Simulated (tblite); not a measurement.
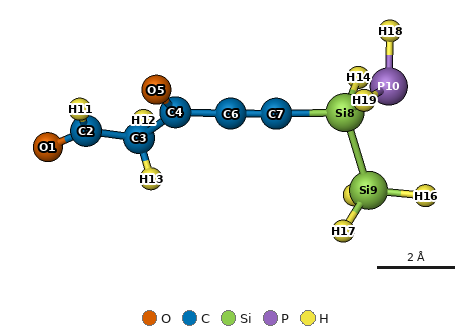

Fig. 1: The starting structure (ball-and-stick view, seen at a tilt; atoms are numbered from 1 in the order of the input).

# C₅H₉O₂PSi₂: geometry relaxation (part 1 of 4)

The run: geometry relaxation of C₅H₉O₂PSi₂. Method and program: GFN2-xTB geometry optimisation, gas phase (tblite 0.8.0).

It belongs to a series of runs on one base structure; here: H on C replaced by CHO.

Input:
```
{"job": {"kind": "relax", "xc": "GFN2-xTB", "basis": "xTB"}, "charge": 0, "multiplicity": 1}
O      5.371400    -0.444900    -0.416900
C      4.329800     0.197300    -0.445100
C      3.020300    -0.326700    -0.003800
C      1.984400     0.763700    -0.186400
O      2.370400     1.865700    -0.621800
C      0.587900     0.522700     0.164800
C     -0.565000     0.343600     0.465600
Si    -2.299000     0.089000     0.952400
Si    -2.915700    -1.933900     0.262700
P     -3.629700     1.670400     0.214900
H      4.399000     1.222100    -0.800200
H      3.061600    -0.608800     1.055100
H      2.664500    -1.178300    -0.614400
H     -2.446600     0.070500     2.425700
H     -2.361900    -2.913100     1.214000
H     -4.403200    -2.072900     0.325000
H     -2.413900    -2.243800    -1.074600
H     -3.585700     2.770600     1.155300
H     -3.178400     2.216000    -1.049400
```

The first line tells a small driver script what to run in tblite; the rest is the geometry in Å.

Launch command:
```bash
OMP_NUM_THREADS=1 python <driver script> task.json out
```

The program's output:
```
step      E/eV     max force
  0    -795.81061    3.095
  1    -796.00764    3.660
  2    -796.22682    1.229
  3    -796.31512    1.867
  4    -796.43426    1.479
  5    -796.51559    1.377
  6    -796.55363    0.487
  7    -796.56772    0.375
  8    -796.58901    0.495
  9    -796.60191    0.444
 10    -796.61587    0.277
 11    -796.62414    0.241
 12    -796.63282    0.318
 13    -796.64128    0.307
 14    -796.64844    0.195
 15    -796.65303    0.129
 16    -796.65613    0.135
 17    -796.65848    0.136
 18    -796.66056    0.113
 19    -796.66261    0.145
 20    -796.66495    0.195
 21    -796.66786    0.193
 22    -796.67107    0.136
 23    -796.67383    0.116
 24    -796.67600    0.107
 25    -796.67824    0.128
 26    -796.68108    0.174
 27    -796.68431    0.154
 28    -796.68734    0.094
 29    -796.68992    0.115
 30    -796.69231    0.133
 31    -796.69486    0.159
 32    -796.69731    0.113
 33    -796.69914    0.117
 34    -796.70044    0.108
 35    -796.70155    0.106
 36    -796.70257    0.104
 37    -796.70345    0.073
 38    -796.70422    0.096
 39    -796.70500    0.097
 40    -796.70577    0.071
 41    -796.70635    0.055
 42    -796.70670    0.032
 43    -796.70697    0.047
 44    -796.70732    0.067
 45    -796.70782    0.077
 46    -796.70833    0.062
 47    -796.70868    0.038
 48    -796.70889    0.043
 49    -796.70909    0.043
 50    -796.70936    0.054
 51    -796.70973    0.052
 52    -796.71016    0.059
 53    -796.71058    0.053
 54    -796.71094    0.053
 55    -796.71126    0.057
 56    -796.71157    0.047
 57    -796.71190    0.040
 58    -796.71226    0.049
 59    -796.71264    0.090
 60    -796.71297    0.045
 61    -796.71324    0.038
 62    -796.71350    0.039
 63    -796.71391    0.082
 64    -796.71448    0.100
 65    -796.71515    0.106
 66    -796.71566    0.056
 67    -796.71599    0.043
 68    -796.71626    0.057
 69    -796.71659    0.058
 70    -796.71698    0.048
 71    -796.71747    0.061
 72    -796.71816    0.083
 73    -796.71885    0.067
 74    -796.71924    0.046
 75    -796.71931    0.090
 76    -796.71965    0.059
 77    -796.71991    0.053
 78    -796.72065    0.059
 79    -796.72104    0.050
 80    -796.72136    0.037
 81    -796.72154    0.034
 82    -796.72175    0.030
 83    -796.72203    0.032
 84    -796.72234    0.031
 85    -796.72254    0.020
 86    -796.72263    0.030
 87    -796.72269    0.020
 88    -796.72278    0.024
 89    -796.72316    0.037
 90    -796.72338    0.028
 91    -796.72359    0.026
 92    -796.72368    0.026
 93    -796.72378    0.024
 94    -796.72392    0.027
 95    -796.72418    0.029
 96    -796.72455    0.027
 97    -796.72481    0.075
 98    -796.72493    0.023
 99    -796.72509    0.021
100    -796.72532    0.022
101    -796.72541    0.021
102    -796.72579    0.032
103    -796.72604    0.026
104    -796.72622    0.021
105    -796.72629    0.023
106    -796.72635    0.021
107    -796.72642    0.030
108    -796.72653    0.046
109    -796.72665    0.038
110    -796.72673    0.024
111    -796.72676    0.017
112    -796.72679    0.012
113    -796.72681    0.011
114    -796.72683    0.012
115    -796.72687    0.015
116    -796.72693    0.020
117    -796.72705    0.030
118    -796.72724    0.036
119    -796.72747    0.031
120    -796.72764    0.028
121    -796.72772    0.030
122    -796.72779    0.026
123    -796.72790    0.023
124    -796.72809    0.035
125    -796.72835    0.052
126    -796.72863    0.058
127    -796.72886    0.096
128    -796.72925    0.044
129    -796.72956    0.048
130    -796.73016    0.078
131    -796.73058    0.067
132    -796.73092    0.216
133    -796.73123    0.134
134    -796.73168    0.037
135    -796.73189    0.073
136    -796.73206    0.054
137    -796.73228    0.044
138    -796.73247    0.045
139    -796.73267    0.087
140    -796.73291    0.048
141    -796.73315    0.037
142    -796.73373    0.165
143    -796.73414    0.043
144    -796.73466    0.032
145    -796.73471    0.417
146    -796.73581    0.091
147    -796.73625    0.057
148    -796.73678    0.178
149    -796.73730    0.138
150    -796.73833    0.104
151    -796.73911    0.093
152    -796.73144    0.949
153    -796.73979    0.123
154    -796.74023    0.100
155    -796.73628    0.670
156    -796.74099    0.075
157    -796.74136    0.066
158    -796.74127    0.267
159    -796.74184    0.021
160    -796.74197    0.021
161    -796.74224    0.092
162    -796.74245    0.078
163    -796.74268    0.032
164    -796.74290    0.039
165    -796.74313    0.031
166    -796.74336    0.047
167    -796.74360    0.035
168    -796.74384    0.041
169    -796.74406    0.034
170    -796.74427    0.026
171    -796.74445    0.033
172    -796.74461    0.052
173    -796.74479    0.038
174    -796.74509    0.044
175    -796.74540    0.048
176    -796.74577    0.083
177    -796.74619    0.059
178    -796.74672    0.073
179    -796.74741    0.097
180    -796.74831    0.129
181    -796.74928    0.101
182    -796.75044    0.106
183    -796.75054    0.187
184    -796.75246    0.096
185    -796.75321    0.166
186    -796.75459    0.120
187    -796.75567    0.113
188    -796.75749    0.123
189    -796.75921    0.190
190    -796.76101    0.090
191    -796.76243    0.083
192    -796.76413    0.102
193    -796.76525    0.090
194    -796.76678    0.137
195    -796.76657    0.313
196    -796.76765    0.270
197    -796.76873    0.169
198    -796.76947    0.047
199    -796.76988    0.114
200    -796.77030    0.145
201    -796.77089    0.061
202    -796.77138    0.056
203    -796.77191    0.048
204    -796.77219    0.058
205    -796.77239    0.057
206    -796.77264    0.084
207    -796.77289    0.035
208    -796.77311    0.062
209    -796.77329    0.049
210    -796.77343    0.026
211    -796.77359    0.026
212    -796.77377    0.037
213    -796.77392    0.041
214    -796.77410    0.038
215    -796.77429    0.036
216    -796.77454    0.034
217    -796.77488    0.052
218    -796.77538    0.066
219    -796.77608    0.075
220    -796.77702    0.088
221    -796.77774    0.087
222    -796.77848    0.067
223    -796.77911    0.100
224    -796.77953    0.082
225    -796.78002    0.060
226    -796.78036    0.038
227    -796.78069    0.047
228    -796.78109    0.045
229    -796.78155    0.074
230    -796.78189    0.109
231    -796.78225    0.113
232    -796.78259    0.104
233    -796.78307    0.093
234    -796.78331    0.054
235    -796.78360    0.048
236    -796.78375    0.053
237    -796.78394    0.030
238    -796.78414    0.045
239    -796.78434    0.055
240    -796.78454    0.037
241    -796.78474    0.040
242    -796.78495    0.038
243    -796.78516    0.032
244    -796.78532    0.074
245    -796.78563    0.051
246    -796.78603    0.041
247    -796.78647    0.108
248    -796.78679    0.065
249    -796.78714    0.069
250    -796.78787    0.103
251    -796.78812    0.080
252    -796.78857    0.117
253    -796.78900    0.049
254    -796.78938    0.068
255    -796.78971    0.040
256    -796.78995    0.123
257    -796.79016    0.033
258    -796.79033    0.036
259    -796.79053    0.048
260    -796.79068    0.032
261    -796.79080    0.036
262    -796.79091    0.027
263    -796.79102    0.028
264    -796.79111    0.046
265    -796.79121    0.028
266    -796.79134    0.045
267    -796.79151    0.051
268    -796.79169    0.059
269    -796.79201    0.060
270    -796.79234    0.056
271    -796.79253    0.130
272    -796.79282    0.052
273    -796.79308    0.042
274    -796.79346    0.055
275    -796.79376    0.046
276    -796.79426    0.057
277    -796.79468    0.059
278    -796.79503    0.129
279    -796.79562    0.092
280    -796.79594    0.050
281    -796.79643    0.074
282    -796.79679    0.055
283    -796.79741    0.066
284    -796.79774    0.032
285    -796.79793    0.081
286    -796.79807    0.030
287    -796.79818    0.021
288    -796.79826    0.071
289    -796.79830    0.025
290    -796.79833    0.011
291    -796.79836    0.009
```

Trajectory as extended XYZ (Å, eV, eV/Å), 43 of the 292 frames kept, from step=0 to step=291:
```
19
Properties=species:S:1:pos:R:3:forces:R:3 step=0 energy=-795.81061
O     5.3714   -0.4449   -0.4169   -1.3500   0.4830   0.0510
C     4.3298    0.1973   -0.4451    2.7960  -1.3250  -0.0770
C     3.0203   -0.3267   -0.0038   -1.3870  -0.0730   0.0080
C     1.9844    0.7637   -0.1864    0.2330   2.5950  -0.7340
O     2.3704    1.8657   -0.6218   -1.5240  -1.8120   0.8340
C     0.5879    0.5227    0.1648    1.8770   0.0230  -0.4320
C    -0.5650    0.3436    0.4656    0.4210   0.0980   0.2580
Si   -2.2990    0.0890    0.9524   -0.1130   0.9640   0.8390
Si   -2.9157   -1.9339    0.2627   -0.9220  -1.4580  -0.3460
P    -3.6297    1.6704    0.2149   -1.4320   0.9730  -0.4160
H     4.3990    1.2221   -0.8002   -0.4470   0.3780  -0.0740
H     3.0616   -0.6088    1.0551    0.0060  -0.2200  -0.1990
H     2.6645   -1.1783   -0.6144    0.4370   0.0450   0.3820
H    -2.4466    0.0705    2.4257    0.2220   0.2900  -0.1170
H    -2.3619   -2.9131    1.2140   -0.0520   0.0070  -0.1750
H    -4.4032   -2.0729    0.3250    0.5370  -0.0220  -0.1290
H    -2.4139   -2.2438   -1.0746   -0.0750  -0.1130  -0.0230
H    -3.5857    2.7706    1.1553    0.5870  -0.6740  -1.0240
H    -3.1784    2.2160   -1.0494    0.1840  -0.1590   1.3750
19
Properties=species:S:1:pos:R:3:forces:R:3 step=7 energy=-796.56772
O     5.3753   -0.4968   -0.4061    0.2050  -0.1370  -0.0100
C     4.3810    0.1630   -0.4436   -0.1910   0.0990   0.0100
C     3.0119   -0.2967   -0.0169   -0.1910   0.0870   0.0200
C     1.9971    0.8267   -0.2052   -0.1840  -0.1010   0.0370
O     2.2769    1.9243   -0.6266    0.0080  -0.1130   0.0250
C     0.6447    0.4961    0.1639   -0.1010   0.0250   0.1140
C    -0.5108    0.3756    0.5172   -0.0670   0.1320   0.0780
Si   -2.3185    0.1468    0.9507   -0.1020  -0.0430   0.0200
Si   -2.9401   -1.9808    0.2486   -0.0260   0.0780   0.0160
P    -3.8293    1.6784    0.1920    0.2100  -0.0240   0.0940
H     4.3630    1.2106   -0.7948    0.2050  -0.0170  -0.0460
H     3.0423   -0.6261    1.0272   -0.0510   0.1270   0.0080
H     2.7015   -1.1825   -0.5809    0.0140   0.0810  -0.0760
H    -2.4036    0.1378    2.4349    0.1560   0.2610  -0.2200
H    -2.3660   -2.9398    1.1972   -0.0460  -0.0370  -0.1020
H    -4.4024   -2.0980    0.3004    0.1200  -0.0850  -0.0880
H    -2.4299   -2.2757   -1.0908   -0.0860  -0.0940   0.0170
H    -3.4821    2.7277    1.0302    0.0690  -0.0890  -0.0340
H    -3.1209    2.2185   -0.8745    0.0570  -0.1490   0.1390
19
Properties=species:S:1:pos:R:3:forces:R:3 step=14 energy=-796.64844
O     5.3470   -0.5386   -0.3940    0.0670  -0.0370  -0.0010
C     4.3787    0.1623   -0.4427   -0.1010   0.0050   0.0290
C     2.9937   -0.2780   -0.0193   -0.1080   0.1040   0.0030
C     1.9645    0.8273   -0.1903   -0.0260   0.0940  -0.0950
O     2.2303    1.9193   -0.6340    0.0520   0.0380  -0.0330
C     0.6201    0.5110    0.2112    0.1440  -0.0080   0.0180
C    -0.5415    0.4362    0.5475   -0.0700  -0.0350  -0.0590
Si   -2.3356    0.1390    0.9454   -0.1130  -0.0730   0.1410
Si   -2.9427   -1.9960    0.2342    0.0120   0.1350   0.0370
P    -3.8254    1.6734    0.2134    0.0940  -0.0020  -0.0110
H     4.4286    1.2062   -0.8111   -0.0430  -0.1100   0.0480
H     3.0074   -0.5835    1.0334    0.0330  -0.0480  -0.0910
H     2.7018   -1.1591   -0.6049   -0.0010   0.0940   0.1040
H    -2.3278    0.2813    2.4138    0.0050   0.0220  -0.0010
H    -2.3787   -2.9700    1.1590    0.0470  -0.0930   0.0570
H    -4.3928   -2.1447    0.2540   -0.0980  -0.0270  -0.0170
H    -2.4656   -2.3229   -1.1032    0.0410  -0.0180  -0.1090
H    -3.4162    2.7010    1.0411    0.0430  -0.0140   0.0320
H    -3.0559    2.1451   -0.8307    0.0220  -0.0280  -0.0510
19
Properties=species:S:1:pos:R:3:forces:R:3 step=21 energy=-796.66786
O     5.3259   -0.5656   -0.3816   -0.0320  -0.0280   0.0220
C     4.3677    0.1502   -0.4339   -0.0540   0.0660  -0.0200
C     2.9734   -0.2489   -0.0167   -0.0450  -0.0520   0.0210
C     1.9517    0.8656   -0.1983    0.0500  -0.0170   0.0080
O     2.2235    1.9466   -0.6645   -0.0350  -0.0750   0.0270
C     0.6132    0.5379    0.2257    0.1290   0.0940  -0.1090
C    -0.5557    0.4258    0.5265    0.0110  -0.0270   0.0400
Si   -2.3391    0.1205    0.9788   -0.0250  -0.0910   0.0150
Si   -2.9496   -2.0090    0.2307    0.0280   0.1170   0.0500
P    -3.7920    1.6697    0.2166   -0.0160  -0.0170  -0.0150
H     4.4302    1.1874   -0.8043    0.0380   0.0440  -0.0190
H     2.9959   -0.5817    1.0244   -0.0610   0.0560   0.0660
H     2.6738   -1.1290   -0.5929   -0.0800   0.0140  -0.0520
H    -2.3024    0.3349    2.4387    0.0030  -0.0570  -0.0180
H    -2.3785   -2.9941    1.1433    0.0190  -0.0670   0.0380
H    -4.4007   -2.1687    0.2303   -0.0590  -0.0090   0.0070
H    -2.4701   -2.3268   -1.1131    0.0350   0.0290  -0.0380
H    -3.3624    2.6847    1.0477    0.0540   0.0270  -0.0110
H    -3.0146    2.1099   -0.8347    0.0410  -0.0050  -0.0120
19
Properties=species:S:1:pos:R:3:forces:R:3 step=28 energy=-796.68734
O     5.2659   -0.5975   -0.3556    0.0040  -0.0440   0.0170
C     4.3286    0.1449   -0.4216    0.0850  -0.0350   0.0000
C     2.9247   -0.2217   -0.0065    0.0350   0.0080  -0.0470
C     1.9411    0.9123   -0.2192   -0.0010   0.0750   0.0140
O     2.2432    1.9748   -0.7050   -0.0620   0.0400   0.0020
C     0.6030    0.5956    0.1972   -0.0400   0.0270  -0.0200
C    -0.5428    0.3870    0.5319   -0.0370   0.0570   0.0450
Si   -2.3213    0.0873    1.0133   -0.0290  -0.0410  -0.0790
Si   -2.9556   -2.0232    0.2456    0.0230  -0.0610  -0.0320
P    -3.7354    1.6612    0.2159    0.0550  -0.0090   0.0140
H     4.4375    1.1770   -0.8006   -0.0790  -0.0090   0.0140
H     2.9293   -0.5427    1.0401   -0.0530   0.0220  -0.0410
H     2.5835   -1.0790   -0.5946    0.0470  -0.0680   0.0300
H    -2.2720    0.3288    2.4645    0.0050  -0.0610   0.0370
H    -2.3827   -3.0466    1.1277   -0.0510   0.0480  -0.0460
H    -4.4126   -2.1939    0.2141    0.0830   0.0200   0.0310
H    -2.4551   -2.2843   -1.1112   -0.0180   0.0220   0.0780
H    -3.2530    2.6707    1.0225    0.0100   0.0490   0.0320
H    -2.9359    2.0586   -0.8356    0.0230  -0.0400  -0.0490
19
Properties=species:S:1:pos:R:3:forces:R:3 step=35 energy=-796.70155
O     5.2250   -0.6339   -0.3298   -0.0590   0.0310   0.0060
C     4.3048    0.1287   -0.4106    0.0030   0.0030   0.0030
C     2.8855   -0.1966   -0.0168   -0.0020  -0.0040  -0.0050
C     1.9229    0.9572   -0.2459   -0.0140   0.0130  -0.0100
O     2.2356    2.0185   -0.7261    0.0230  -0.0100  -0.0080
C     0.5846    0.6462    0.1731   -0.0170  -0.0220   0.0320
C    -0.5368    0.3966    0.5578   -0.0340   0.0230  -0.0360
Si   -2.3096    0.0579    1.0278    0.0180   0.0690  -0.0210
Si   -2.9491   -2.0375    0.2520    0.0080  -0.0670  -0.0440
P    -3.6749    1.6662    0.2186    0.0080  -0.0080   0.0120
H     4.4252    1.1584   -0.7924    0.0360  -0.0060  -0.0030
H     2.8508   -0.4939    1.0354    0.0210   0.0060   0.0130
H     2.5427   -1.0670   -0.5840   -0.0040  -0.0150  -0.0150
H    -2.2508    0.2732    2.4793   -0.0280  -0.0320   0.0970
H    -2.3989   -3.0867    1.1133    0.0000   0.0330  -0.0210
H    -4.4034   -2.2027    0.2207    0.0190   0.0230   0.0080
H    -2.4386   -2.2501   -1.1053   -0.0100  -0.0360   0.0120
H    -3.1605    2.6784    1.0067    0.0320   0.0020  -0.0360
H    -2.8643    1.9963   -0.8511    0.0000  -0.0020   0.0170
19
Properties=species:S:1:pos:R:3:forces:R:3 step=42 energy=-796.70670
O     5.1965   -0.6486   -0.3135    0.0180   0.0110  -0.0070
C     4.2898    0.1277   -0.4074    0.0100  -0.0140  -0.0020
C     2.8661   -0.1865   -0.0231    0.0100   0.0020   0.0160
C     1.9115    0.9719   -0.2562   -0.0150  -0.0060  -0.0140
O     2.2353    2.0287   -0.7382   -0.0210   0.0050  -0.0100
C     0.5741    0.6656    0.1709   -0.0200   0.0100  -0.0040
C    -0.5477    0.4161    0.5543    0.0080  -0.0090   0.0300
Si   -2.3085    0.0522    1.0466    0.0220   0.0230  -0.0020
Si   -2.9390   -2.0405    0.2449    0.0000  -0.0100  -0.0020
P    -3.6512    1.6712    0.2251   -0.0010   0.0240   0.0140
H     4.4330    1.1539   -0.7911   -0.0040  -0.0120   0.0060
H     2.8298   -0.4707    1.0327    0.0110  -0.0190   0.0160
H     2.5265   -1.0639   -0.5826   -0.0170   0.0220  -0.0010
H    -2.2594    0.2275    2.5094   -0.0120  -0.0050  -0.0250
H    -2.3985   -3.0940    1.1033    0.0250   0.0050   0.0050
H    -4.3935   -2.1936    0.2263   -0.0110   0.0120  -0.0140
H    -2.4335   -2.2631   -1.1106   -0.0040  -0.0180  -0.0100
H    -3.1042    2.6878    0.9838    0.0160   0.0050   0.0040
H    -2.8367    1.9676   -0.8519   -0.0150  -0.0250  -0.0020
```

Cost: the GFN2-xTB geometry optimisation behind this (19 atoms in its input) needed 6.1 s on one thread of Arm Neoverse N1, with a peak memory of 0.18 GiB. The host was shared with other jobs, which can slow a run.
